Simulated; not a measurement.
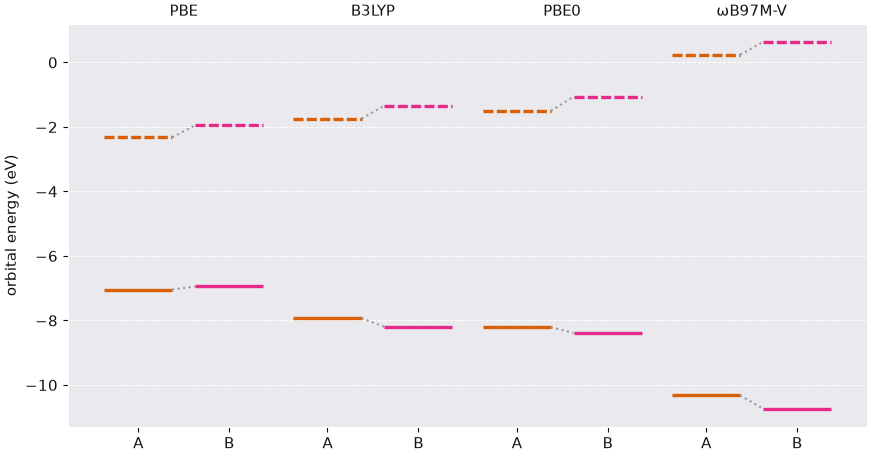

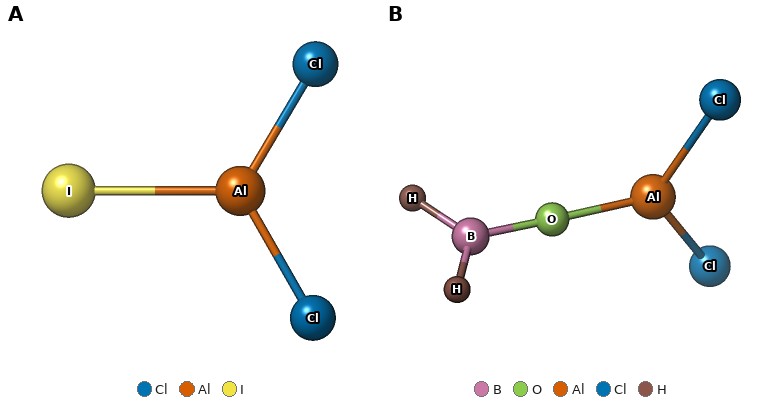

One change: A, AlICl₂ (SMILES [Cl][Al]([Cl])[I]), becomes B, AlBH₂OCl₂ (SMILES B[O][Al]([Cl])[Cl]). I on Al is replaced by BH₂O (bound through O). HOMO (solid) and LUMO (dashed) computed in def2-TZVPP at PBE0-D4/def2-TZVP geometries, both minima by their frequencies, gas phase. Empty levels above zero depend strongly on the basis.

What does the change do to HOMO and LUMO?

Answer. PBE: the HOMO rises by 0.10 eV, the LUMO rises by 0.37 eV, and the separation goes from 4.72 to 4.99 eV. B3LYP: the HOMO falls by 0.27 eV, the LUMO rises by 0.40 eV, and the separation goes from 6.19 to 6.85 eV. PBE0: the HOMO falls by 0.18 eV, the LUMO rises by 0.44 eV, and the separation goes from 6.70 to 7.32 eV. ωB97M-V: the HOMO falls by 0.41 eV, the LUMO rises by 0.39 eV, and the separation goes from 10.56 to 11.36 eV.

Do the functionals agree on the effect?

Answer. Not on every direction; the HOMO shift lies between −0.41 and 0.10 eV and the LUMO shift between 0.37 and 0.44 eV, while the separations themselves differ by up to 6.4 eV between functionals.

Note: core potentials past krypton; spin-orbit coupling is left out, and with I it can shift these values; one conformer of each flexible molecule.
